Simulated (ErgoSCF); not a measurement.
# [SiH3]+ (SMILES [SiH3+]): UHF/6-31G(d,p) (spherical functions)

Aim: the energy change on altering one bond length of [SiH3]+ at UHF/6-31G** (spherical functions), from 2 runs. 

Program for the calculation: ErgoSCF 3.8.

4 further runs of the same task are left out: 4 that didn't finish.

## (1) The molecule

The species is [SiH3]+ (4 atoms), meant as a singlet with charge +1. SMILES: `[SiH3+]`. The shape is that of a PBE0-D4/def2-TZVP optimisation.

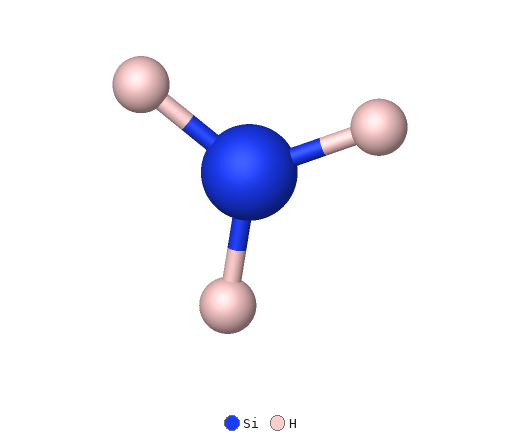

The structure, seen from a chosen angle (silicon blue, hydrogen pink).

## (2) The energy at UHF/6-31G(d,p) (spherical functions)

Input file ergo.in:

```
set_nthreads(1)
tmpdir = "."
scf.output_mulliken_pop = 1
scf.use_diagonalization = 1
basis = "6-31Gss"
scf.force_unrestricted = 1
scf.starting_guess_disturbance = 0.05
charge = 1
scf.max_number_of_iterations = 150
molecule_inline
Si   0.00000000   0.00000000   0.00000000
H    1.29805288   1.27632102   2.10326518
H   -0.22374357  -2.77260617  -0.01870829
H   -1.07430930   1.49609617  -2.08455689
EOF
run "HF"
```

On the command line:

```
$ ergo ergo.in
```

The program printed:

```text
[...]
INSC SCF_general constructor, number of basis functions: 33
[...]
INSC Energy   1 =       -105.86238414425
[...]
INDE E_LUMO =         -0.24491803224
[...]
INSC Energy  13 =       -290.33295500297  ( diff     -0.000000000001648 )
[...]
RESC CONVERGED after  13 iterations.
RESC FINAL ENERGY:       -290.33295500297
RESC FINAL <S2> =          0.00000000000
[...]
INSC SCF: dipole_moment_x [atomic units] =      -0.00000194
INSC SCF: dipole_moment_y [atomic units] =       0.00004120
INSC SCF: dipole_moment_z [atomic units] =      -0.00000469
[...]
```

Run time: 2.8 s. Hardware: 1 thread of Arm Neoverse V1, shared host; peak memory 0.26 GiB.

## (3) The distorted shape, same level

Input file job.ego:

```
set_nthreads(1)
scf.starting_guess_disturbance = 0.05
scf.max_number_of_iterations = 150
scf.use_diagonalization = 1
charge = 1
tmpdir = "."
basis = "6-31Gss"
scf.output_mulliken_pop = 1
spin_polarization = 0
scf.force_unrestricted = 1
molecule_inline
Si    -0.02237436    -0.27726629    -0.00187083
H      1.27567852     0.99905474     2.10139435
H     -0.22374357    -2.77260617    -0.01870829
H     -1.09668366     1.21882989    -2.08642772
EOF
run "HF"
```

On the command line:

```
$ ergo < job.ego
```

The program printed:

```text
[...]
INSC SCF_general constructor, number of basis functions: 33
[...]
INSC Energy   1 =       -106.37589355288
[...]
INDE E_LUMO =         -0.24526513163
[...]
INSC Energy  13 =       -290.32458257225  ( diff     -0.000000000000853 )
[...]
RESC CONVERGED after  13 iterations.
RESC FINAL ENERGY:       -290.32458257225
RESC FINAL <S2> =          0.00000000000
[...]
INSC SCF: dipole_moment_x [atomic units] =      -0.02306030
INSC SCF: dipole_moment_y [atomic units] =      -0.28569631
INSC SCF: dipole_moment_z [atomic units] =      -0.00193326
[...]
```

It took 2.9 s on 1 thread of Arm Neoverse V1, shared host; peak memory 0.26 GiB.

## (4) Summary of results

Level: UHF/6-31G** (spherical functions).

| quantity | value |
| --- | --- |
| first shape: total energy | -290.33296 Eh |
| distorted shape: total energy | -290.32458 Eh |
| energy change with the Si1–H3 bond shortened from 1.472 to 1.325 Å | 0.228 eV |

**Reading.** With the Si1–H3 bond shortened from 1.472 to 1.325 Å the energy rises by 0.23 eV (5.3 kcal/mol). The first shape isn't relaxed at this level, so the change isn't measured from a minimum. Mulliken charges (distorted shape) run from -0.01 on H3 to +1.03 on Si1.
